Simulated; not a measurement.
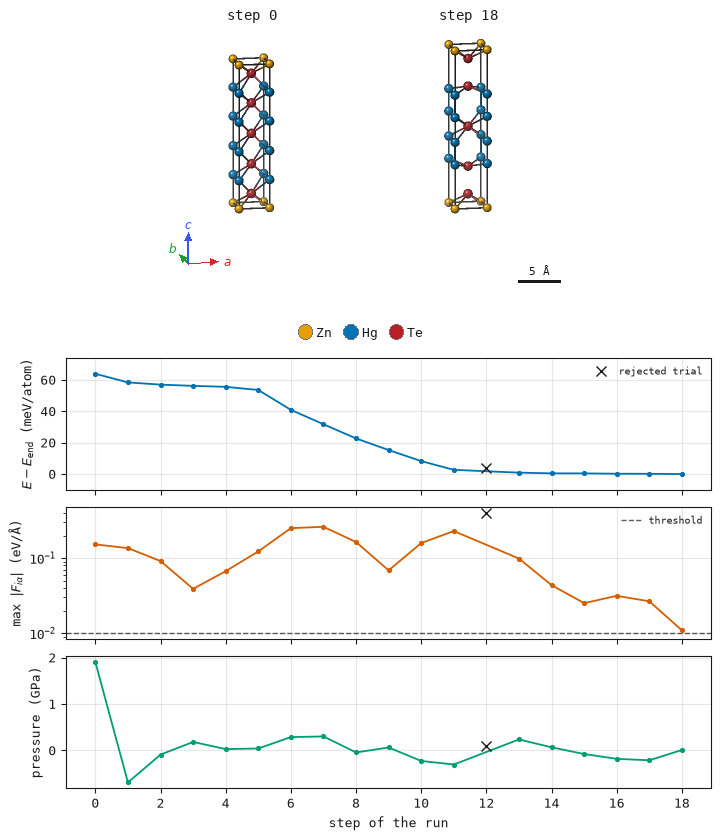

First and last geometry of a relaxation of solid ZnHg4Te5 (built on the CeY4Zn5-123 type type), with the history of the run. Style: ball-and-stick. Shown: the cell of the calculation, slightly off an axis.

The calculation used DFT, r2SCAN+rVV10, plane waves, PAW. Settings: plane-wave cutoff 500 eV; k-point mesh 6 × 6 × 2; occupations fermi dirac; smearing width 0.03 eV; no spin polarisation; cell and atoms relaxed; force threshold 0.01 eV/Å; at most 120 steps.

> Did the run converge, and what did it change?

The run was cut off at its time limit before the relaxation converged, so the last structure is only a point on the way. After 17 accepted moves (18 points after the start) the energy has fallen by 63.9 meV per atom. Largest force component: 0.15 eV/Å at the start, 0.011 eV/Å at the end. Pressure: 1.90 GPa at the start and 0.01 GPa at the end. The line search rejected the trial step at point 12 of the run. The largest moves relative to the cell, 1.62 Å, are those of Hg atoms. Largest moves by element: Hg 1.62 Å, Te 0.81 Å. Zn stays in place. The drawn cell changes as follows: a = b 3.764 → 3.956 Å (+5.1 %), c 17.750 → 19.493 Å (+9.8 %); the volume changes by +21.3 %. Near-neighbour distances that change, for instance: Hg–Te 3.344 → 4.913 Å, Hg–Te 3.287 → 4.409 Å, Hg–Hg 3.571 → 2.772 Å, Hg–Te 3.126 → 2.869 Å. New bonds form: Hg–Hg (3.57 → 2.77 Å). Bond angles that change, for instance: Te–Hg–Te 116.7° → 154.4°, Hg–Te–Hg 116.7° → 154.4°, Hg–Te–Hg 74.0° → 87.2°. The space group stays P4/mmm (No. 123). The run took 7.6 min on 4 threads of Arm Neoverse V1 (shared host), peak memory 1.8 GiB.
